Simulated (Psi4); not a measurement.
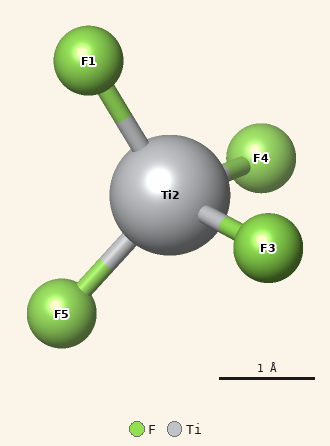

The structure (ball-and-stick view, seen at a tilt; atoms are numbered from 1 in the order of the input). Sticks mark near contacts. Bond lengths as drawn: F–Ti 1.74 Å.

**Run report: TiF4, frequency calculation**

System: TiF4, SMILES [F][Ti]([F])([F])[F].
Method: SVWN-RPA/aug-cc-pVDZ, RKS (Psi4 1.11).

The run did not end well. The geometry was optimised with SVWN-RPA/aug-cc-pVDZ.

### The input (job.inp)
```
memory 1600 mb

molecule {
  0 1
  F
  Ti 1 r2
  F 2 r3 1 a3
  F 2 r4 3 a4 1 d4
  F 2 r5 3 a5 4 d5

  r2 = 1.737051
  r3 = 1.736239
  a3 = 109.42664
  r4 = 1.736552
  a4 = 109.40149
  d4 = 119.97545
  r5 = 1.736347
  a5 = 109.48194
  d5 = 120.09025
  units angstrom
}

set {
  basis aug-cc-pVDZ
  t 400.0
  rotational_symmetry_number 12
  scf_type pk
}

result = freq("svwn")
print_variables()
```

Hardware: 1 thread of Intel Xeon (Granite Rapids), 12 GiB of memory available, shared host.

Run as:
```bash
psi4 job.inp job.out -n 1
```

### Output
```
Psi4 1.11 release

gradient() will perform analytic gradient computation.

   => Loading Basis Set <=

    Name: AUG-CC-PVDZ
    Role: ORBITAL
    Keyword: BASIS

         ---------------------------------------------------------
                                   SCF
                              RKS Reference
                        1 Threads,   1525 MiB Core
         ---------------------------------------------------------

  ==> Geometry <==

    Molecular point group: c1
    Full point group: C1

    Geometry (in Angstrom), charge = 0, multiplicity = 1:

       Center              X                  Y                   Z               Mass
    ------------   -----------------  -----------------  -----------------  -----------------
         F            0.000043444061     0.000519232154    -1.736754043427    18.998403162730
         TI           0.000043444061     0.000519232154     0.000296956573    47.947941980000
         F            0.000043444061    -1.636872410124     0.577769445024    18.998403162730
         F           -1.418805153014     0.816722303240     0.580205616650    18.998403162730
         F            1.418608621293     0.818320442848     0.578029526316    18.998403162730

  Running in c1 symmetry.

  Rotational constants: A =      0.11043  B =      0.11032  C =      0.11027 [cm^-1]
  Rotational constants: A =   3310.66556  B =   3307.43001  C =   3305.74203 [MHz]
  Nuclear repulsion =  332.037287343609535

  Charge       = 0
  Multiplicity = 1
  Electrons    = 58
  Nalpha       = 29
  Nbeta        = 29

  ==> Algorithm <==

  SCF Algorithm Type is PK.
  DIIS enabled.
  MOM disabled.
  Fractional occupation disabled.
  Guess Type is SAD.
  Energy threshold   = 1.00e-08
  Density threshold  = 1.00e-08
  Integral threshold = 1.00e-12

  ==> Primary Basis <==

  Basis Set: AUG-CC-PVDZ
    Blend: AUG-CC-PVDZ
    Number of shells: 55
    Number of basis functions: 151
    Number of Cartesian functions: 169
    Spherical Harmonics?: true
    Max angular momentum: 3

  ==> DFT Potential <==

   => LibXC <=

    Version 7.1.2

   => Composite Functional: SVWN <=

    Slater exchange
    Vosko, Wilk & Nusair (VWN5_RPA)

    Deriv               =              1
    GGA                 =          FALSE
    Meta                =          FALSE

    Exchange Hybrid     =          FALSE
    MP2 Hybrid          =          FALSE

   => Exchange Functionals <=

    1.0000         XC_LDA_X

   => Correlation Functionals <=

    1.0000   XC_LDA_C_VWN_RPA

   => LibXC Density Thresholds  <==

    XC_LDA_C_VWN_RPA:  1.00E-15
    XC_LDA_X:  1.00E-15

   => Molecular Quadrature <=

    Radial Scheme          =       TREUTLER
    Pruning Scheme         =           NONE
    Nuclear Scheme         =       TREUTLER

    Blocking Scheme        =         OCTREE
    BS radius alpha        =              1
    Pruning alpha          =              1
    Radial Points          =             75
    Spherical Points       =            302
    Total Points           =         110673
    Total Blocks           =            900
    Max Points             =            256
    Max Functions          =            151
    Weights Tolerance      =       1.00E-15

  ==> Integral Setup <==

  Using integral reordering PK algorithm.
  Sizing the integral batches needed.
  Building batch lookup table.
   Calculation information:
      Number of atoms:                   5
      Number of AO shells:              55
      Number of primitives:            278
      Number of atomic orbitals:       169
      Number of basis functions:       151

      Integral cutoff                 1.00e-12
      Number of threads:                 1

	Batch   1 pq = [       0,   11476] index = [             0,65855026] size =     65855026
  Task number: 3
  Buffer size: 30668496
  Buffer per thread: 2
  We computed 1285533 shell quartets total.
  Whereas there are 1186570 unique shell quartets.
     8.34 percent of shell quartets recomputed by reordering.

  ==> DiskJK: Disk-Based J/K Matrices <==

    J tasked:                  Yes
    K tasked:                   No
    wK tasked:                  No
    Memory [MiB]:             1039
    Schwarz Cutoff:          1E-12

  Cached 100.0% of DFT collocation blocks in 0.102 [GiB].

  Minimum eigenvalue in the overlap matrix is 6.9308648425E-05.
  Reciprocal condition number of the overlap matrix is 1.1056559892E-05.
    Using symmetric orthogonalization.

  ==> Pre-Iterations <==

  SCF Guess: Superposition of Atomic Densities via on-the-fly atomic UHF (no occupation information).

   -------------------------
    Irrep   Nso     Nmo
   -------------------------
     A        151     151
   -------------------------
    Total     151     151
   -------------------------

  ==> Iterations <==

                        Total Energy        Delta E     RMS |[F,P]|

   @RKS iter SAD: -1244.75879114770942   -1.24476e+03   0.00000e+00
   @RKS iter   1: -1245.63704623484000   -8.78255e-01   5.61146e-03 DIIS/ADIIS
   @RKS iter   2: -1242.41566894452012    3.22138e+00   2.33545e-02 DIIS/ADIIS
   @RKS iter   3: -1245.75885380243562   -3.34318e+00   3.48562e-03 DIIS/ADIIS
   @RKS iter   4: -1245.84422589664109   -8.53721e-02   1.48472e-03 DIIS/ADIIS
   @RKS iter   5: -1245.86266061702531   -1.84347e-02   3.75239e-05 DIIS
   @RKS iter   6: -1245.86266758563534   -6.96861e-06   2.62719e-05 DIIS
   @RKS iter   7: -1245.86267201726264   -4.43163e-06   1.14861e-05 DIIS
   @RKS iter   8: -1245.86267303772320   -1.02046e-06   6.29955e-07 DIIS
   @RKS iter   9: -1245.86267304031139   -2.58819e-09   2.19495e-07 DIIS
   @RKS iter  10: -1245.86267304065632   -3.44926e-10   8.49326e-08 DIIS
   @RKS iter  11: -1245.86267304071634   -6.00267e-11   4.49435e-09 DIIS
  Energy and wave function converged.

  ==> Post-Iterations <==

   Electrons on quadrature grid:
      Ntotal   =   58.0000284542 ; deviation = 2.845e-05

    Orbital Energies [Eh]
    ---------------------

    Doubly Occupied:

       1A   -177.343861     2A    -24.162968     3A    -24.162958
       4A    -24.162860     5A    -24.162765     6A    -19.563477
       7A    -16.390173     8A    -16.390170     9A    -16.390161
      10A     -2.343292    11A     -1.520437    12A     -1.520404
      13A     -1.520339    14A     -1.107211    15A     -1.091539
      16A     -1.091489    17A     -1.091389    18A     -0.472925
      19A     -0.472902    20A     -0.472794    21A     -0.460682
      22A     -0.460622    23A     -0.452151    24A     -0.428650
      25A     -0.428611    26A     -0.428597    27A     -0.412546
      28A     -0.412455    29A     -0.412445

    Virtual:

      30A     -0.179709    31A     -0.179648    32A     -0.131775
      33A     -0.131636    34A     -0.131589    35A     -0.053022
      36A     -0.001054    37A     -0.001050    38A     -0.001028
      39A      0.020583    40A      0.034308    41A      0.034311
      42A      0.034311    43A      0.034671    44A      0.034673
      45A      0.045413    46A      0.045420    47A      0.045458
      48A      0.122855    49A      0.122885    50A      0.122892
      51A      0.123298    52A      0.125744    53A      0.125763
      54A      0.191557    55A      0.191568    56A      0.191678
      57A      0.210479    58A      0.210526    59A      0.210639
      60A      0.211191    61A      0.211274    62A      0.211303
      63A      0.216484    64A      0.310265    65A      0.310317
      66A      0.310319    67A      0.328664    68A      0.328727
      69A      0.328886    70A      0.328956    71A      0.328982
      72A      0.329085    73A      0.334633    74A      0.334748
      75A      0.366429    76A      0.481793    77A      0.481829
      78A      0.481890    79A      0.482002    80A      0.598731
      81A      0.598995    82A      0.862753    83A      0.862783
      84A      0.863017    85A      0.957156    86A      0.957207
      87A      0.957237    88A      1.027079    89A      1.027280
      90A      1.098614    91A      1.099175    92A      1.099289
      93A      1.132676    94A      1.161880    95A      1.162276
      96A      1.162318    97A      1.255158    98A      1.255194
      99A      1.255335   100A      1.255954   101A      1.256166
     102A      1.256179   103A      1.297950   104A      1.298104
     105A      1.298318   106A      1.327964   107A      1.328479
     108A      1.328816   109A      1.340706   110A      1.340930
     111A      1.454637   112A      1.455088   113A      1.455242
     114A      1.561781   115A      1.682333   116A      1.820948
     117A      1.821176   118A      1.822090   119A      1.961305
     120A      1.962897   121A      2.010196   122A      2.010238
     123A      2.011423   124A      2.059325   125A      2.060077
     126A      2.061500   127A      2.290818   128A      3.030620
     129A      3.031567   130A      3.032474   131A      3.459877
     132A      4.262634   133A      4.263048   134A      4.320900
     135A      4.321264   136A      4.321636   137A      4.417790
     138A      4.418040   139A      4.418317   140A      4.450686
     141A      4.450989   142A      4.451162   143A      4.452944
     144A      4.453057   145A      4.453122   146A      4.476925
     147A      4.538020   148A      4.538318   149A      4.538506
     150A      4.614415   151A      4.614665

    Final Occupation by Irrep:
              A
    DOCC [    29 ]
    NA   [    29 ]
    NB   [    29 ]

  @RKS Final Energy: -1245.86267304071634

   => Energetics <=

    Nuclear Repulsion Energy =            332.0372873436095347
    One-Electron Energy =               -2382.1328476999769919
    Two-Electron Energy =                 884.7186119052383901
    DFT Exchange-Correlation Energy =     -80.4857245895873774
    Empirical Dispersion Energy =           0.0000000000000000
    VV10 Nonlocal Energy =                  0.0000000000000000
    Total Energy =                      -1245.8626730407163450

Computation Completed

Properties will be evaluated at   0.000000,   0.000000,   0.000000 [a0]

Properties computed using the SCF density matrix

 Multipole Moments:

 ------------------------------------------------------------------------------------
     Multipole            Electronic (a.u.)      Nuclear  (a.u.)        Total (a.u.)
 ------------------------------------------------------------------------------------

 L = 1.  Multiply by 2.5417464519 to convert [e a0] to [Debye]
 Dipole X            :          0.0005393           -0.0000586            0.0004806
 Dipole Y            :          0.0022887           -0.0007007            0.0015880
 Dipole Z            :          0.0026456           -0.0004007            0.0022449
 Magnitude           :                                                    0.0027915

 ------------------------------------------------------------------------------------

	total time  =        102 seconds =       1.70 minutes

         ------------------------------------------------------------
                                   SCF GRAD
         ------------------------------------------------------------

  ==> Geometry <==

    Molecular point group: c1
    Full point group: C1

    Geometry (in Angstrom), charge = 0, multiplicity = 1:

       Center              X                  Y                   Z               Mass
    ------------   -----------------  -----------------  -----------------  -----------------
         F            0.000043444061     0.000519232154    -1.736754043427    18.998403162730
         TI           0.000043444061     0.000519232154     0.000296956573    47.947941980000
         F            0.000043444061    -1.636872410124     0.577769445024    18.998403162730
         F           -1.418805153014     0.816722303240     0.580205616650    18.998403162730
         F            1.418608621293     0.818320442848     0.578029526316    18.998403162730

  Nuclear repulsion =  332.037287343609535

  ==> Basis Set <==

  Basis Set: AUG-CC-PVDZ
    Blend: AUG-CC-PVDZ
    Number of shells: 55
    Number of basis functions: 151
    Number of Cartesian functions: 169
    Spherical Harmonics?: true
    Max angular momentum: 3

  ==> DirectJKGrad: Integral-Direct SCF Gradients <==

    Gradient:                    1
    J tasked:                  Yes
    K tasked:                   No
    wK tasked:                  No
    Integrals threads:           1
    Schwarz Cutoff:          1E-12
```

### What the run reported

| quantity | value |
| --- | --- |
| outcome | stopped at the time limit |
| wall time | 6.5 min |
| peak memory | 2.3 GiB |

### What went wrong

The run was cut off by its time limit, so the output is incomplete.
